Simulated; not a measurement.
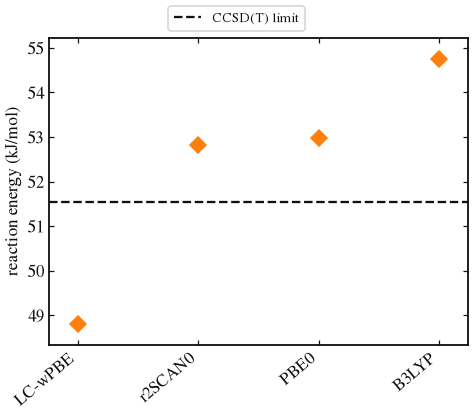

Electronic reaction energy of CH₆BFOSi (CB(F)O[SiH3]) + SiH₂S₂ (S[Si]S) [singlet] → BSiH₄SOF (FB(S)O[SiH3]) + CH₄SSi (C[Si]S) [singlet] (SMILES in brackets) at several levels (functionals in def2-TZVPP unless a basis is named), isolated molecules at PBE0-D4 triple-zeta geometries, minima by their frequencies, no zero-point or thermal terms. The line is frozen-core CCSD(T) at the basis limit (MP2 extrapolated from triple and quadruple zeta, plus CCSD(T) less MP2 in a smaller set).

**What do zero-point energy and temperature add?**

Zero-point change −1.7 kJ/mol; at 298.15 K and 1 bar the CCSD(T) limit plus thermal terms gives an enthalpy of reaction of 49.8 and a free energy of 49.9 kJ/mol (harmonic PBE0-D4 modes, ideal gas).

**What range do the values span, the line included?**

From 48.8 kJ/mol (LC-wPBE) to 54.7 kJ/mol (B3LYP).

Known limits of this run: one conformer of each flexible molecule.
